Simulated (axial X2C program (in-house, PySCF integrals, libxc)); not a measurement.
## Run report: TeIn, relativistic diatomic calculation

TeIn, single determinant with Ω = 3/2. Computed at this level: PBE0, two-component X2C with atomic mean-field Coulomb and Gaunt terms, Te dyall-cv3z, In dyall-cv3z (cores contracted) (axial X2C program (in-house, PySCF integrals, libxc)).

**Input**
```
{"zs": [52, 49], "q": 0, "bas": ["dyall-cv3z", "dyall-cv3z"], "levels": ["PBE0", "HF", "BP86"], "cc": true, "r0": 2.64, "thr": -1.0, "nmax": 90, "npts": 10, "nst": 2, "ntry": 6}
```

The line is the task of a batch: nuclear charges, charge, bases, the levels to run, a first guess of the distance and further settings. This report covers PBE0 with spin-orbit coupling. The log is that of the reference distance 2.852 Å.

Hardware: 1 thread of Arm Neoverse N1, 98 GiB of memory available, shared host.

Launched within a batch (the task file carries these settings):
```bash
python <driver script> task.json out
```

**Log**
```
two-component X2C + atomic mean field  PBE0
basis functions 253  fitting functions 1280  grid points 5805
iter        total energy     max residual
   1     -12668.884490643     1.89e-01
   2     -12668.885944371     2.01e-04
   3     -12668.885944759     1.19e-04
   4     -12668.885945135     4.24e-05
   5     -12668.885945167     2.37e-05
   6     -12668.885945172     7.45e-06
converged
one-electron -18346.72608699  Coulomb 5550.53336123  exact exchange -83.30586692  xc functional -254.83793281  nuclear repulsion 472.77122490  atomic mean-field constant -7.32064459
```

**The points of the curve**

| R (Å) | E (hartree) | dipole (D; origin at the first atom, positive when the second is positive) | highest filled (eV) | lowest empty (eV) |
| --- | --- | --- | --- | --- |
| 2.681 | −12668.882617 | 1.65 | −5.86 | −4.13 |
| 2.766 | −12668.885276 | 2.14 | −5.87 | −3.99 |
| 2.852 | −12668.885945 | 2.63 | −5.87 | −3.85 |
| 2.952 | −12668.884857 | 3.19 | −5.78 | −3.70 |
| 3.052 | −12668.882312 | 3.74 | −5.67 | −3.57 |

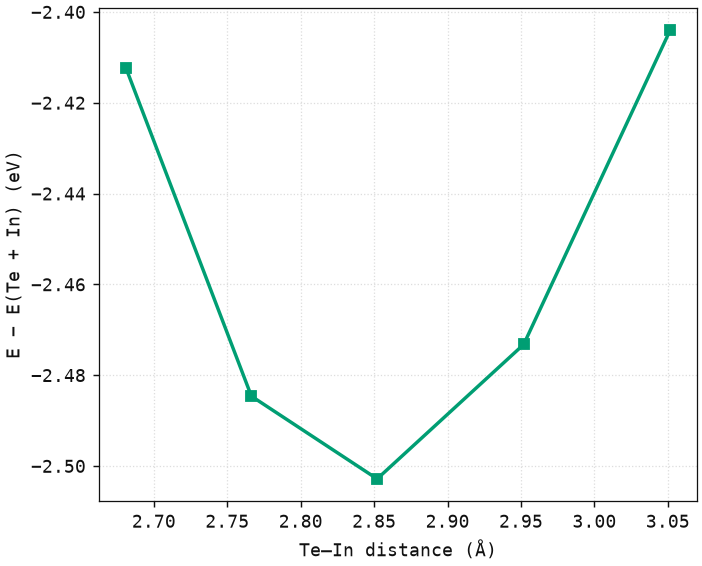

Fig. 1: Energy at 5 bond lengths, for one set of occupations held fixed; the line joins the points. A polynomial of degree 3 through 5 points gives rₑ = 2.843 Å, ωₑ = 159.7 cm⁻¹ and Bₑ = 0.03420 cm⁻¹. The minimum lies 2.50 eV below Te + In, each computed as one determinant at the same level.

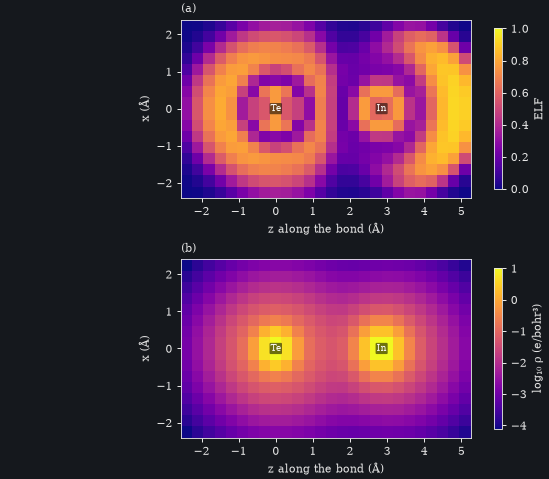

Fig. 2: (a) electron localisation function; (b) electron density on a logarithmic scale, in a plane that holds the axis, at 2.85 Å, on points 0.3 Å apart (one half computed, the other mirrored); the structure near the nuclei is finer than these points.

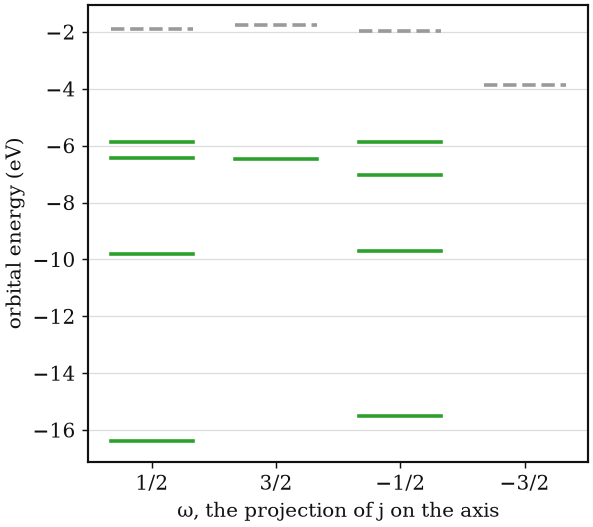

Fig. 3: Orbital energies near the frontier at 2.85 Å, filled (solid) and empty (dashed). The highest filled spinor (−1/2; 53 % Te p, 29 % In p) lies at −5.87 eV, the lowest empty one (−3/2; 80 % Te p, 16 % In p) at −3.85 eV.

**Summary**

```tsv
quantity	value
outcome	converged
bond length rₑ	2.843 Å
ωₑ	159.7 cm⁻¹
energy at the minimum	−12668.88595 hartree
depth below the fragments	2.50 eV
wall time	18 s
peak memory	0.71 GiB
```

**Notes**

Limits: 5 of the 10 points asked for were kept.
